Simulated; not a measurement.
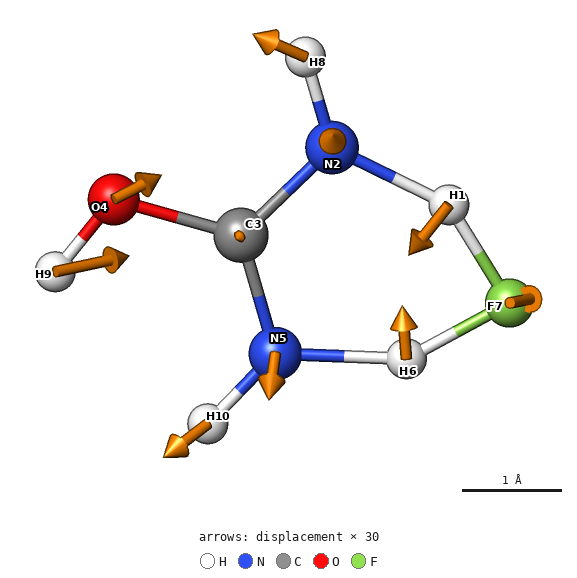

A constrained relaxation of CH₅FN₂O. The starting structure is drawn; orange arrows show the displacements, magnified 30 times. The two geometries are superimposed by the best rigid fit.

A ball-and-stick model, seen at a tilt.

The reaction that was planned forms N5–H6, H1–F7 and breaks H1–N2, H6–F7 (atoms numbered from 1 in input order).

The calculation used RKS PBE0-D4/def2-SVP.

Input
```yaml
crystal:
  periodic: [false, false, false]
  atoms:
    - {symbol: H, position_ang: [0.433500, -1.503700, 0.679400]}
    - {symbol: N, position_ang: [-0.047300, -1.101900, -0.500100]}
    - {symbol: C, position_ang: [-0.193700, 0.192600, -0.465500]}
    - {symbol: O, position_ang: [-0.627000, 0.825600, -1.584300]}
    - {symbol: N, position_ang: [0.075100, 0.831100, 0.644200]}
    - {symbol: H, position_ang: [0.523100, -0.058500, 1.534300]}
    - {symbol: F, position_ang: [0.796200, -1.204300, 1.789200]}
    - {symbol: H, position_ang: [-0.245000, -1.587700, -1.355500]}
    - {symbol: H, position_ang: [-0.699600, 1.777100, -1.442800]}
    - {symbol: H, position_ang: [-0.015400, 1.829700, 0.701200]}
basis:
  gaussian: {orbitals: def2-SVP}
hamiltonian: {xc: pbe0, dispersion: d4}
relax: {f_tol: 0.08, max_steps: 120, escape_saddle: false, constraints: [{distance: [4, 5]}, {distance: [0, 6]}, {distance: [0, 1]}, {distance: [5, 6]}]}
```

> What happened in the run?

The optimiser took 4 steps. H9 moves most after the best rigid fit: 0.031 Å. By element the largest moves are H 0.031 Å, F 0.023 Å, O 0.020 Å, N 0.019 Å, C 0.003 Å. Some distances before and after: C3–O4 1.357 → 1.341 Å, C3–N5 1.308 → 1.320 Å, N2–C3 1.303 → 1.311 Å, N2–H8 1.003 → 1.010 Å. Bond angles that change, for instance: H1–N2–H8 132.7° → 135.0°, H6–N5–H10 130.9° → 133.0°. The run took roughly 17 core-seconds on a shared host.
